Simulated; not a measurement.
# Layer-resolved density of states of four layers of 1T-SnSe₂

The density of states of four layers of 1T-SnSe₂, projected onto the atoms of each layer (PBE-D3(BJ), 12 × 12 k-points in the plane). Symbols along the top name the layers, the dashed line is the valence edge. The brightest or darkest 1 % of values share one colour.

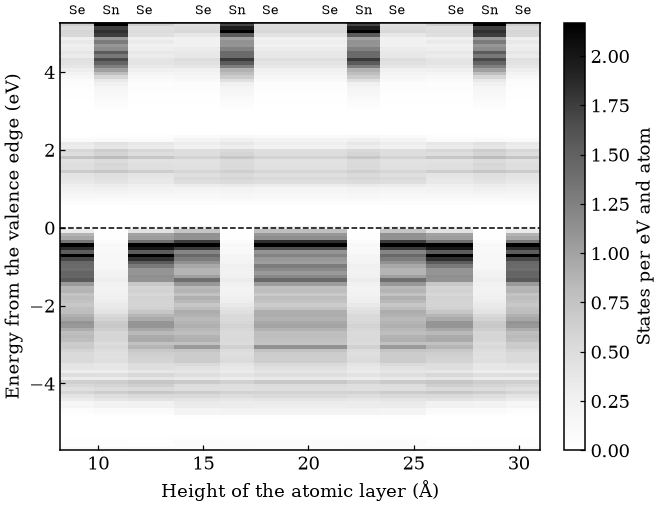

On this mesh of k-points the gap is 0.57 eV, and no layer has states in it. In the top 1 eV of the valence band the Se layers at 9.0, 12.2, 27.0 and 30.2 Å have the most states per atom (1.42 per eV), in the lowest 1 eV of the conduction band the Sn layers at 10.6, 16.6, 22.6 and 28.6 Å (0.32). Spin–orbit coupling is left out.

Values given without a source come from calculations.

The run (SCF, bands and DOS, PBE-D3(BJ), SnSe2, 12 atoms, k-mesh 12×12×1, cutoff 420 eV) took 62 s on 4 threads of Intel Xeon Platinum 8488C (Sapphire Rapids), shared host.
